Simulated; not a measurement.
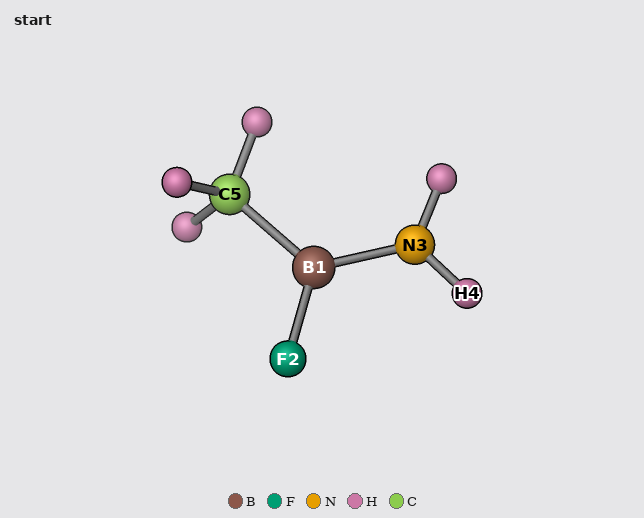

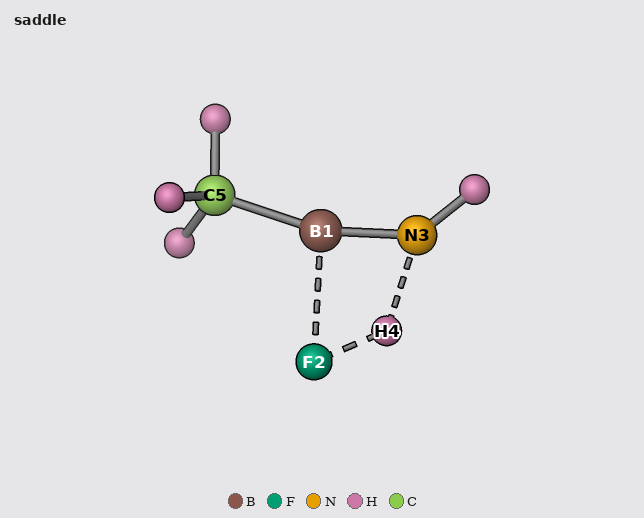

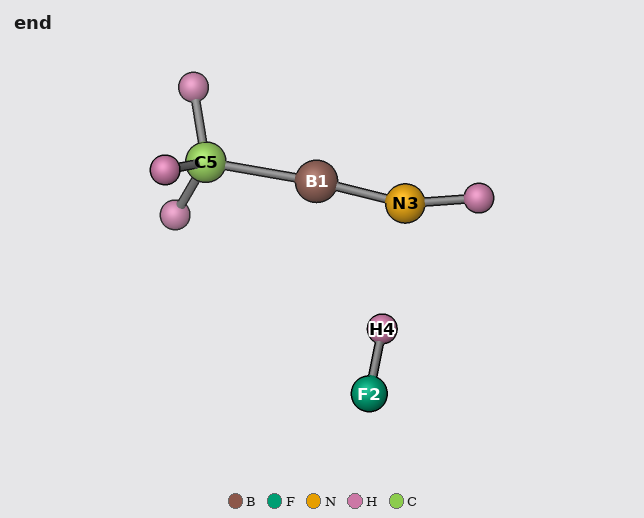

A saddle point and the two end points reached downhill from it. Broken sticks mark bonds that form or break. Charge 0, singlet. Geometries: PBE0-D4/def2-TZVP; all other levels are single points on them, and energies count from the start as drawn. Program: an electronic-structure code. In CBS estimates cores are frozen, and CCSD(T) − MP2 is taken in the smaller basis.

### Which bonds form and which break from start to end?

Formed: F2–H4; broken: B1–F2, N3–H4. At the saddle point F2···H4 is 1.07 Å, B1···F2 is 1.88 Å, N3···H4 is 1.42 Å.

Give the electronic barrier and the reaction energy from start to end in kcal/mol (no zero-point energy) with CCSD(T)/CBS (MP2 limit from def2-TZVPP and def2-QZVPP plus CCSD(T) − MP2); RHF-MP2 (frozen core)/def2-QZVPP.

| level | barrier | reaction energy |
| --- | --- | --- |
| CCSD(T)/CBS (MP2 limit from def2-TZVPP and def2-QZVPP plus CCSD(T) − MP2) | 73.2 | +56.8 |
| RHF-MP2 (frozen core)/def2-QZVPP | 72.1 | +56.0 |

Timing: 3 of the runs behind this (MP2/def2-QZVPP; inputs of 9 atoms) needed 17 to 20 s of wall time each, on 2 threads of Arm Neoverse V1. Launch command: `dft run in.yaml --threads 2 --pin off --events-out ev --progress --plain --max-ram 4352MiB`. The hosts were shared, so the times are rough. The program was a development build.
